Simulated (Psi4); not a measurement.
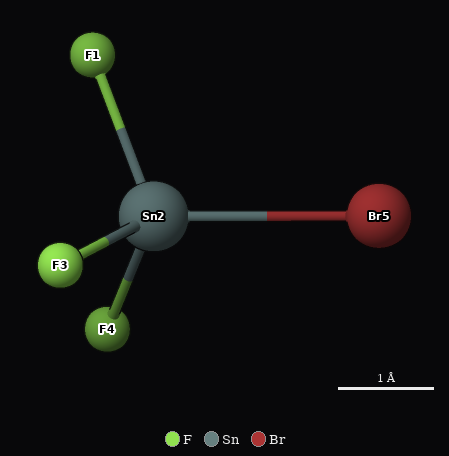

The structure as given in the input (ball-and-stick view, seen at a tilt; atoms are numbered from 1 in the order of the input). Sticks mark near contacts.

**Run report: SnBrF$_{3}$, single-point calculation**

System: SnBrF$_{3}$, SMILES [F][Sn]([F])([F])[Br].
Method: PBE0/def2-TZVPP, RKS, core potentials def2 (Psi4 1.11).

The geometry comes from this level: PBE0-D4/def2-TZVP.

**Input file (calc.inp)**
```
memory 1.6 GB

molecule mol {
  F     -0.940400    -0.486200     1.573600
  Sn     0.012700    -0.066300     0.003600
  F      1.784700    -0.642600     0.281800
  F     -0.696600    -1.153900    -1.361500
  Br    -0.110600     2.275200    -0.539100
  units angstrom
  symmetry c1
}

set {
  basis def2-TZVPP
  scf_type df
  scf_initial_accelerator none
}

energy('pbe0')
```

Machine: 1 thread of Intel Xeon @ 2.50GHz (Skylake/Cascade Lake), 16 GiB of memory available, shared host.

Launched with:
```bash
psi4 calc.inp calc.out -n 1
```

**Output**
```
Psi4 1.11 release

   => Loading Basis Set <=

    Name: DEF2-TZVPP
    Role: ORBITAL
    Keyword: BASIS

    !!!  WARNING: ECP capability is in beta. Please check occupations closely.  !!!

         ---------------------------------------------------------
                                   SCF
                              RKS Reference
                        1 Threads,   1525 MiB Core
         ---------------------------------------------------------

  ==> Geometry <==

    Molecular point group: c1
    Full point group: C1

    Geometry (in Angstrom), charge = 0, multiplicity = 1:

       Center              X                  Y                   Z               Mass
    ------------   -----------------  -----------------  -----------------  -----------------
         F           -0.923201895299    -0.987489820828     1.701543321380    18.998403162730
         SN           0.029898104701    -0.567589820828     0.131543321380   119.902201630000
         F            1.801898104701    -1.143889820828     0.409743321380    18.998403162730
         F           -0.679401895299    -1.655189820828    -1.233556678620    18.998403162730
         BR          -0.093401895299     1.773910179172    -0.411156678620    78.918337600000

  Running in c1 symmetry.

  Rotational constants: A =      0.09730  B =      0.03471  C =      0.03470 [cm^-1]
  Rotational constants: A =   2916.98643  B =   1040.46094  C =   1040.42895 [MHz]
  Nuclear repulsion =  518.617633833598120

  Charge       = 0
  Multiplicity = 1
  Electrons    = 84
  Nalpha       = 42
  Nbeta        = 42

  ==> Algorithm <==

  SCF Algorithm Type is DF.
  DIIS enabled.
  MOM disabled.
  Fractional occupation disabled.
  Guess Type is SAD.
  Energy threshold   = 1.00e-06
  Density threshold  = 1.00e-06
  Integral threshold = 1.00e-12

  ==> Primary Basis <==

  Basis Set: DEF2-TZVPP
    Blend: DEF2-TZVPP
    Number of shells: 65
    Number of basis functions: 191
    Number of Cartesian functions: 222
    Spherical Harmonics?: true
    Max angular momentum: 3

  Core potential: DEF2-TZVPP
    Number of shells: 4
    Number of ECP primitives: 18
    Number of ECP core electrons: 28
    Max angular momentum: 3

  ==> DFT Potential <==

   => LibXC <=

    Version 7.1.2

   => Composite Functional: PBE0 <=

    PBE0 Hyb-GGA Exchange-Correlation Functional

    Deriv               =              1
    GGA                 =           TRUE
    Meta                =          FALSE

    Exchange Hybrid     =           TRUE
    MP2 Hybrid          =          FALSE

   => Exchange Functionals <=

    0.7500   Perdew, Burke & Ernzerhof

   => Exact (HF) Exchange <=

    0.2500               HF

   => Correlation Functionals <=

    1.0000   Perdew, Burke & Ernzerhof

   => LibXC Density Thresholds  <==

    XC_HYB_GGA_XC_PBEH:  1.00E-15

   => Molecular Quadrature <=

    Radial Scheme          =       TREUTLER
    Pruning Scheme         =           NONE
    Nuclear Scheme         =       TREUTLER

    Blocking Scheme        =         OCTREE
    BS radius alpha        =              1
    Pruning alpha          =              1
    Radial Points          =             75
    Spherical Points       =            302
    Total Points           =         108769
    Total Blocks           =            895
    Max Points             =            256
    Max Functions          =            174
    Weights Tolerance      =       1.00E-15

   => Loading Basis Set <=

    Name: (DEF2-TZVPP AUX)
    Role: JKFIT
    Keyword: DF_BASIS_SCF

  ==> Integral Setup <==

  DFHelper Memory: AOs need 0.188 GiB; user supplied 0.738 GiB.
  SCF_SUBTYPE=INCORE selected. In-core MEM_DF algorithm will be used.
  Using in-core AOs.

  ==> MemDFJK: Density-Fitted J/K Matrices <==

    J tasked:                   Yes
    K tasked:                   Yes
    wK tasked:                   No
    Memory [MiB]:               755
    Algorithm:                 Core
    Schwarz Cutoff:           1E-12
    Mask sparsity (%):       9.8791
    Fitting Condition:        1E-10

   => Auxiliary Basis Set <=

  Basis Set: (DEF2-TZVPP AUX)
    Blend: DEF2-UNIVERSAL-JKFIT
    Number of shells: 181
    Number of basis functions: 715
    Number of Cartesian functions: 959
    Spherical Harmonics?: true
    Max angular momentum: 5

  Cached 100.0% of DFT collocation blocks in 0.380 [GiB].

  Minimum eigenvalue in the overlap matrix is 3.7862521380E-03.
  Reciprocal condition number of the overlap matrix is 8.7370287589E-04.
    Using symmetric orthogonalization.

  ==> Pre-Iterations <==

  SCF Guess: Superposition of Atomic Densities via on-the-fly atomic UHF (no occupation information).

 WARNING: Atomic UHF is not converging! Try casting from a smaller basis or call Rob at CCMST.
   -------------------------
    Irrep   Nso     Nmo
   -------------------------
     A        191     191
   -------------------------
    Total     191     191
   -------------------------

  ==> Iterations <==

                           Total Energy        Delta E     RMS |[F,P]|

   @DF-RKS iter SAD: -3084.51615674087725   -3.08452e+03   0.00000e+00
   @DF-RKS iter   1: -3087.19637774413650   -2.68022e+00   8.69913e-03 DIIS
   @DF-RKS iter   2: -3087.14036519098545    5.60126e-02   8.74319e-03 DIIS
   @DF-RKS iter   3: -3087.64954997948553   -5.09185e-01   1.85353e-03 DIIS
   @DF-RKS iter   4: -3087.68479049562302   -3.52405e-02   1.33399e-04 DIIS
   @DF-RKS iter   5: -3087.68495879498914   -1.68299e-04   5.24987e-05 DIIS
   @DF-RKS iter   6: -3087.68499740742573   -3.86124e-05   1.08801e-05 DIIS
   @DF-RKS iter   7: -3087.68499889063514   -1.48321e-06   3.85327e-06 DIIS
   @DF-RKS iter   8: -3087.68499904505052   -1.54415e-07   1.73285e-06 DIIS
   @DF-RKS iter   9: -3087.68499907709793   -3.20474e-08   3.97660e-07 DIIS
  Energy and wave function converged.

  ==> Post-Iterations <==

   Electrons on quadrature grid:
      Ntotal   =   84.0000036310 ; deviation = 3.631e-06

    Orbital Energies [Eh]
    ---------------------

    Doubly Occupied:

       1A   -483.311811     2A    -62.711775     3A    -56.484997
       4A    -56.482127     5A    -56.482127     6A    -24.774315
       7A    -24.774307     8A    -24.774296     9A     -8.830485
      10A     -6.640168    11A     -6.630881    12A     -6.630881
      13A     -5.242202    14A     -3.576853    15A     -3.575575
      16A     -3.575573    17A     -2.726005    18A     -2.723252
      19A     -2.723252    20A     -2.715709    21A     -2.715676
      22A     -1.238616    23A     -1.238602    24A     -1.223532
      25A     -1.140200    26A     -1.140197    27A     -1.138704
      28A     -1.105933    29A     -1.105928    30A     -0.838712
      31A     -0.586084    32A     -0.491307    33A     -0.491305
      34A     -0.477966    35A     -0.449134    36A     -0.449131
      37A     -0.442607    38A     -0.442606    39A     -0.440794
      40A     -0.417918    41A     -0.365431    42A     -0.365430

    Virtual:

      43A     -0.126587    44A     -0.001361    45A     -0.001349
      46A      0.026118    47A      0.085697    48A      0.112793
      49A      0.112798    50A      0.157043    51A      0.169798
      52A      0.188495    53A      0.188501    54A      0.244093
      55A      0.244106    56A      0.254605    57A      0.254608
      58A      0.324559    59A      0.345006    60A      0.345013
      61A      0.390963    62A      0.434098    63A      0.434119
      64A      0.536663    65A      0.580126    66A      0.580140
      67A      0.619608    68A      0.640999    69A      0.643130
      70A      0.643135    71A      0.699494    72A      0.699504
      73A      0.729893    74A      0.737429    75A      0.737432
      76A      0.775870    77A      0.804525    78A      0.804546
      79A      0.827150    80A      0.927722    81A      0.927743
      82A      0.954924    83A      0.962131    84A      0.989598
      85A      0.989612    86A      1.047561    87A      1.063096
      88A      1.063131    89A      1.162650    90A      1.235144
      91A      1.235152    92A      1.329502    93A      1.329535
      94A      1.398084    95A      1.398100    96A      1.424385
      97A      1.487943    98A      1.488609    99A      1.515941
     100A      1.515951   101A      1.591475   102A      1.591475
     103A      1.620726   104A      1.704198   105A      1.704211
     106A      1.901084   107A      1.928420   108A      1.967444
     109A      1.967457   110A      2.006876   111A      2.006967
     112A      2.027931   113A      2.082046   114A      2.109207
     115A      2.109230   116A      2.132071   117A      2.222891
     118A      2.222955   119A      2.308453   120A      2.464152
     121A      2.464231   122A      2.496085   123A      2.520814
     124A      2.533742   125A      2.533787   126A      2.622362
     127A      2.662622   128A      2.662660   129A      3.173795
     130A      3.252957   131A      3.259894   132A      3.259939
     133A      3.291552   134A      3.295770   135A      3.295773
     136A      3.592849   137A      3.592907   138A      3.885201
     139A      3.958740   140A      3.975645   141A      3.975732
     142A      4.052140   143A      4.052150   144A      4.101992
     145A      4.102007   146A      4.177879   147A      6.852617
     148A      6.857375   149A      6.857479   150A      6.870483
     151A      6.870739   152A      6.870980   153A      6.874852
     154A      6.875007   155A      6.878242   156A      6.878712
     157A      6.878991   158A      6.880165   159A      6.884466
     160A      6.884575   161A      6.898337   162A      6.900550
     163A      6.902712   164A      6.902738   165A      6.911913
     166A      6.920263   167A      6.920516   168A      7.454094
     169A      8.264029   170A      8.278963   171A      8.279152
     172A      8.304963   173A      8.306240   174A      8.329329
     175A      8.444497   176A      8.463136   177A      8.463217
     178A      8.484703   179A      8.484893   180A      8.490729
     181A      8.724034   182A      8.733345   183A      8.734014
     184A     36.521721   185A     36.899645   186A     36.927418
     187A     36.927436   188A     56.875329   189A     56.986447
     190A     56.986536   191A    113.620471

    Final Occupation by Irrep:
              A
    DOCC [    42 ]
    NA   [    42 ]
    NB   [    42 ]

  @DF-RKS Final Energy: -3087.68499907709793

   => Energetics <=

    Nuclear Repulsion Energy =            518.6176338335981200
    One-Electron Energy =               -5410.8060717233283867
    Two-Electron Energy =                1910.6414226935089573
    DFT Exchange-Correlation Energy =    -106.1379838808772433
    Empirical Dispersion Energy =           0.0000000000000000
    VV10 Nonlocal Energy =                  0.0000000000000000
    Total Energy =                      -3087.6849990770983823

Computation Completed

Properties will be evaluated at   0.000000,   0.000000,   0.000000 [a0]

Properties computed using the SCF density matrix

 Multipole Moments:

 ------------------------------------------------------------------------------------
     Multipole            Electronic (a.u.)      Nuclear  (a.u.)        Total (a.u.)
 ------------------------------------------------------------------------------------

 L = 1.  Multiply by 2.5417464519 to convert [e a0] to [Debye]
 Dipole X            :          1.5014342           -1.5451520           -0.0437177
 Dipole Y            :        -28.4982564           29.3299763            0.8317199
 Dipole Z            :          6.6043479           -6.7972712           -0.1929233
 Magnitude           :                                                    0.8549202

 ------------------------------------------------------------------------------------

	total time  =         15 seconds =       0.25 minutes

    Psi4 run time: 0:00:15.31
```

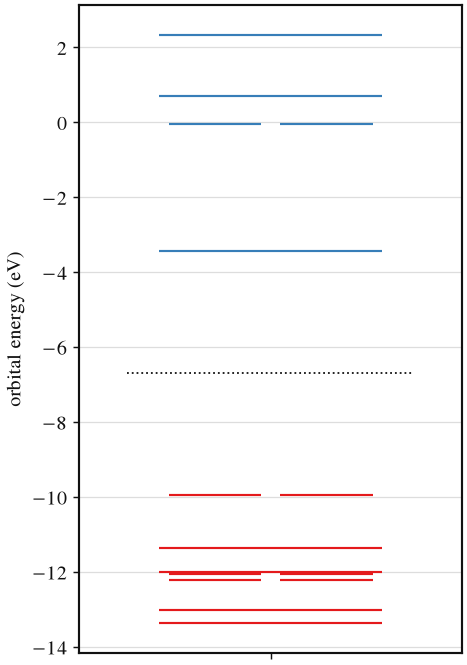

Orbital energies near the frontier; the dotted line parts filled from empty levels, and levels within 0.02 eV of each other stand side by side. Highest filled −9.94 eV, lowest empty −3.44 eV, 6.50 eV apart.

**Results in brief**

| quantity | value |
| --- | --- |
| outcome | converged |
| total energy | −3087.684999 hartree |
| basis functions | 191 |
| HOMO | −9.94 eV |
| LUMO | −3.44 eV |
| dipole moment | 2.17 D |
| wall time | 17 s |
| peak memory | 0.8 GiB |
